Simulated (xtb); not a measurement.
**Frequency calculation, with input and output: SbNH4SeO (part 1 of 2)**

The run: frequency calculation of SbNH4SeO, SMILES [NH2][Sb]([OH])[SeH]. Method and program: GFN2-xTB (xtb 6.7.1).

The geometry was optimised with GFN2-xTB.

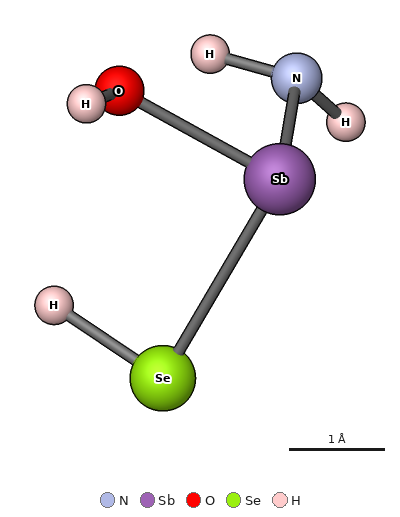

*The input geometry (ball-and-stick view, seen at a tilt). Sticks mark near contacts.*

Bond lengths as drawn: H–N 1.01 Å, H–O 0.96 Å, H–Se 1.43 Å, N–Sb 1.99 Å, O–Sb 1.96 Å and Sb–Se 2.62 Å.

## Input file (geom.xyz)
```
8
start
N      0.230809     1.348866    -0.872273
Sb     0.252756    -0.636326    -1.054581
O      1.357158    -0.707542     0.559402
Se    -1.926299    -1.189617     0.288519
H     -0.594815     1.794938    -1.248025
H      0.327717     1.621383     0.098280
H      1.742519    -1.566195     0.723151
H     -1.389866    -0.665518     1.505527
```

## File xtb.inp
```
$hess
   sccacc=0.05
$end
```

Hardware: 1 thread of Intel Xeon @ 2.70GHz, 189 GiB of memory available, shared host.

Launched with:
```bash
xtb geom.xyz --hess -I xtb.inp > xtb.out 2> xtb.err
```

## The program's output
```
* xtb version 6.7.1
   ID    Z sym.   atoms
    1    7 N      1
    2   51 Sb     2
    3    8 O      3
    4   34 Se     4
    5    1 H      5-8

           -------------------------------------------------
          |                Calculation Setup                |
           -------------------------------------------------

          program call               : xtb geom.xyz --hess -I xtb.inp
          coordinate file            : geom.xyz
          omp threads                :                     1

           -------------------------------------------------
          |                 G F N 2 - x T B                 |
           -------------------------------------------------

      * Hamiltonian:
        H0-scaling (s, p, d)           1.850000    2.230000    2.230000
        zeta-weighting                 0.500000
      * Dispersion:
        s8                             2.700000
        a1                             0.520000
        a2                             5.000000
        s9                             5.000000
      * Repulsion:
        kExp                           1.500000    1.000000
        rExp                           1.000000
      * Coulomb:
        alpha                          2.000000
        third order                    shell-resolved
        anisotropic                    true
        a3                             3.000000
        a5                             4.000000
        cn-shift                       1.200000
        cn-exp                         4.000000
        max-rad                        5.000000

          ...................................................
          :                      SETUP                      :
          :.................................................:
          :  # basis functions                  32          :
          :  # atomic orbitals                  30          :
          :  # shells                           14          :
          :  # electrons                        26          :
          :  max. iterations                   250          :
          :  Hamiltonian                  GFN2-xTB          :
          :  restarted?                      false          :
          :  GBSA solvation                  false          :
          :  PC potential                    false          :
          :  electronic temp.          300.0000000     K    :
          :  accuracy                    1.0000000          :
          :  -> integral cutoff          0.2500000E+02      :
          :  -> integral neglect         0.1000000E-07      :
          :  -> SCF convergence          0.1000000E-05 Eh   :
          :  -> wf. convergence          0.1000000E-03 e    :
          :  Broyden damping             0.4000000          :
          :  net charge                          0          :
          :  unpaired electrons                  0          :
          ...................................................

 iter      E             dE          RMSdq      gap      omega  full diag
   1    -14.4606955 -0.144607E+02  0.108E+01    2.80       0.0  T
   2    -14.4955712 -0.348757E-01  0.543E+00    4.32       1.0  T
   3    -14.5359999 -0.404287E-01  0.401E+00    3.48       1.0  T
   4    -14.5471849 -0.111850E-01  0.199E+00    3.72       1.0  T
   5    -14.5463761  0.808797E-03  0.988E-01    3.55       1.0  T
   6    -14.5464929 -0.116769E-03  0.603E-01    3.71       1.0  T
   7    -14.5474669 -0.974035E-03  0.229E-01    3.65       1.0  T
   8    -14.5475261 -0.591622E-04  0.496E-02    3.64       1.0  T
   9    -14.5475259  0.235497E-06  0.229E-02    3.64       1.5  T
  10    -14.5475268 -0.942603E-06  0.582E-03    3.64       6.1  T
  11    -14.5475268 -0.196283E-07  0.894E-04    3.64      39.6  T
  12    -14.5475268 -0.332613E-08  0.357E-04    3.64      99.1  T

   *** convergence criteria satisfied after 12 iterations ***

         #    Occupation            Energy/Eh            Energy/eV
      -------------------------------------------------------------
         1        2.0000           -0.8532287             -23.2175
       ...           ...                  ...                  ...
         7        2.0000           -0.4921469             -13.3920
         8        2.0000           -0.4799368             -13.0597
         9        2.0000           -0.4725444             -12.8586
        10        2.0000           -0.4538388             -12.3496
        11        2.0000           -0.4154358             -11.3046
        12        2.0000           -0.3931579             -10.6984
        13        2.0000           -0.3783098             -10.2943 (HOMO)
        14                         -0.2446008              -6.6559 (LUMO)
        15                         -0.2185429              -5.9469
        16                         -0.1827259              -4.9722
        17                         -0.1109396              -3.0188
        18                         -0.0054154              -0.1474
       ...                                ...                  ...
        30                          0.9515108              25.8919
      -------------------------------------------------------------
                  HL-Gap            0.1337090 Eh            3.6384 eV
             Fermi-level           -0.3114553 Eh           -8.4751 eV

 SCC (total)                   0 d,  0 h,  0 min,  0.010 sec
 SCC setup                      ...        0 min,  0.000 sec (  1.231%)
 Dispersion                     ...        0 min,  0.000 sec (  0.487%)
 classical contributions        ...        0 min,  0.000 sec (  0.198%)
 integral evaluation            ...        0 min,  0.002 sec ( 17.971%)
 iterations                     ...        0 min,  0.005 sec ( 50.061%)
 molecular gradient             ...        0 min,  0.003 sec ( 28.320%)
 printout                       ...        0 min,  0.000 sec (  1.594%)

         :::::::::::::::::::::::::::::::::::::::::::::::::::::
         ::                     SUMMARY                     ::
         :::::::::::::::::::::::::::::::::::::::::::::::::::::
         :: total energy             -14.477899974567 Eh    ::
         :: gradient norm              0.000026633405 Eh/a0 ::
         :: HOMO-LUMO gap              3.638408037410 eV    ::
         ::.................................................::
         :: SCC energy               -14.547522358004 Eh    ::
         :: -> isotropic ES            0.064735518585 Eh    ::
         :: -> anisotropic ES         -0.001561452905 Eh    ::
         :: -> anisotropic XC          0.002498826303 Eh    ::
         :: -> dispersion             -0.005510259494 Eh    ::
         :: repulsion energy           0.069622383436 Eh    ::
         :: add. restraining           0.000000000000 Eh    ::
         :: total charge               0.000000000000 e     ::
         :::::::::::::::::::::::::::::::::::::::::::::::::::::

           -------------------------------------------------
          |                Numerical Hessian                |
           -------------------------------------------------
step length          :   0.00500
SCC accuracy         :   0.05000
Hessian scale factor :   1.00000
frozen atoms in %    :   0.00000    0
RMS gradient         :   0.00003
estimated CPU  time      0.01 min

writing file <hessian>.

 projected vibrational frequencies (cm⁻¹)
eigval :       -0.00    -0.00     0.00     0.00     0.00     0.00
eigval :      122.23   124.16   143.27   184.61   202.39   212.86
eigval :      234.16   476.61   501.74   510.82   683.19   792.29
eigval :      856.60  1462.14  2119.33  3396.52  3445.35  3662.82
           -------------------------------------------------
          |                Property Printout                |
           -------------------------------------------------

    * Orbital Energies and Occupations

         #    Occupation            Energy/Eh            Energy/eV
      -------------------------------------------------------------
         1        2.0000           -0.8532255             -23.2174
         2        2.0000           -0.7339073             -19.9706
         3        2.0000           -0.6773581             -18.4319
         4        2.0000           -0.5953880             -16.2013
         5        2.0000           -0.5624297             -15.3045
         6        2.0000           -0.5160994             -14.0438
         7        2.0000           -0.4921478             -13.3920
         8        2.0000           -0.4799379             -13.0598
         9        2.0000           -0.4725445             -12.8586
        10        2.0000           -0.4538393             -12.3496
        11        2.0000           -0.4154364             -11.3046
        12        2.0000           -0.3931578             -10.6984
        13        2.0000           -0.3783096             -10.2943 (HOMO)
        14                         -0.2445998              -6.6559 (LUMO)
        15                         -0.2185425              -5.9468
        16                         -0.1827259              -4.9722
        17                         -0.1109396              -3.0188
        18                         -0.0054157              -0.1474
        19                          0.0224992               0.6122
        20                          0.0304442               0.8284
        21                          0.0536529               1.4600
        22                          0.0890670               2.4236
        23                          0.1070205               2.9122
        24                          0.1131540               3.0791
       ...                                ...                  ...
        30                          0.9515111              25.8919
      -------------------------------------------------------------
                  HL-Gap            0.1337098 Eh            3.6384 eV
             Fermi-level           -0.3114547 Eh           -8.4751 eV

     #   Z          covCN         q      C6AA      α(0)
     1   7 N        2.558    -0.407    30.581     8.213
     2  51 Sb       2.542     0.466   355.367    35.992
     3   8 O        1.589    -0.510    23.153     6.493
     4  34 Se       1.801    -0.368   248.348    27.461
     5   1 H        0.868     0.162     1.324     1.802
     6   1 H        0.875     0.186     1.178     1.699
     7   1 H        0.829     0.295     0.732     1.342
     8   1 H        0.926     0.176     1.228     1.733

 Mol. C6AA /au·bohr⁶  :       2385.634773
 Mol. C8AA /au·bohr⁸  :     151038.872662
 Mol. α(0) /au        :         84.735163

Wiberg/Mayer (AO) data.
largest (>0.10) Wiberg bond orders for each atom
```
